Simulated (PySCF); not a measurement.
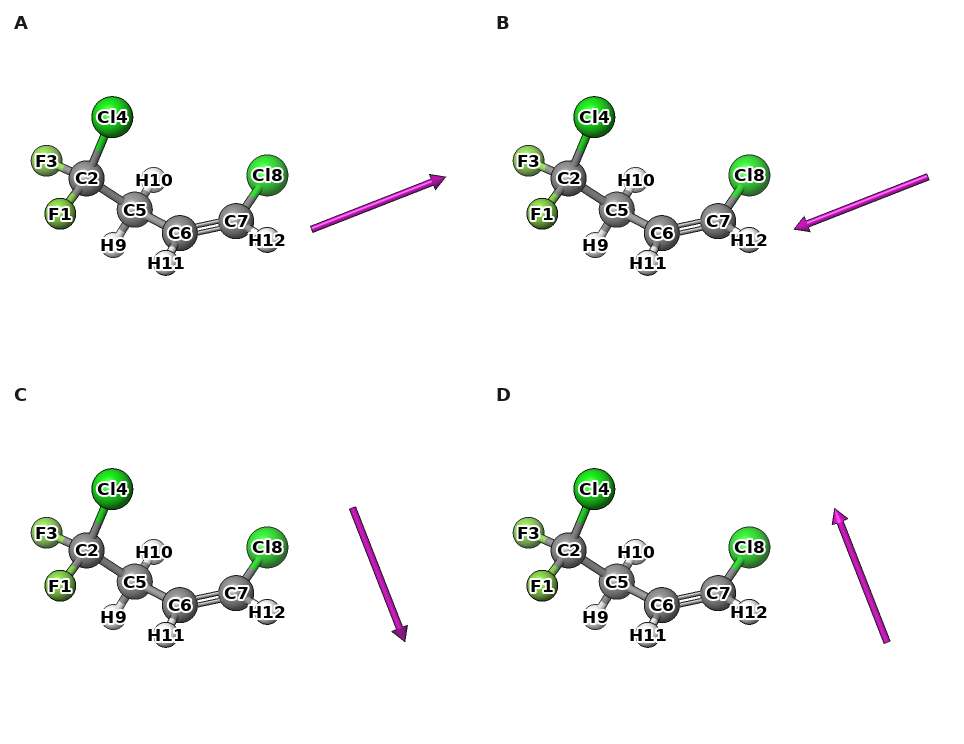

The same molecule four times, each with an arrow. The geometry was computed by an optimisation with PBE0-D3(BJ)/def2-SVP. No frequency run is at hand to confirm it as a minimum. Method: PBE0/pcSseg-1 in methanol (IEF-PCM) (PySCF 2.14.0).

Which arrow points along the dipole moment, from the negative to the positive end?

Answer. C. The dipole moment is 2.50 D; it points from the side of Cl4 to the side of H12 (the outermost atoms at the two ends).

Time and hardware: the PBE0/pcSseg-1 NMR shielding run behind this (12 atoms in its input) took 51 s (wall time) on one thread (processor not recorded).
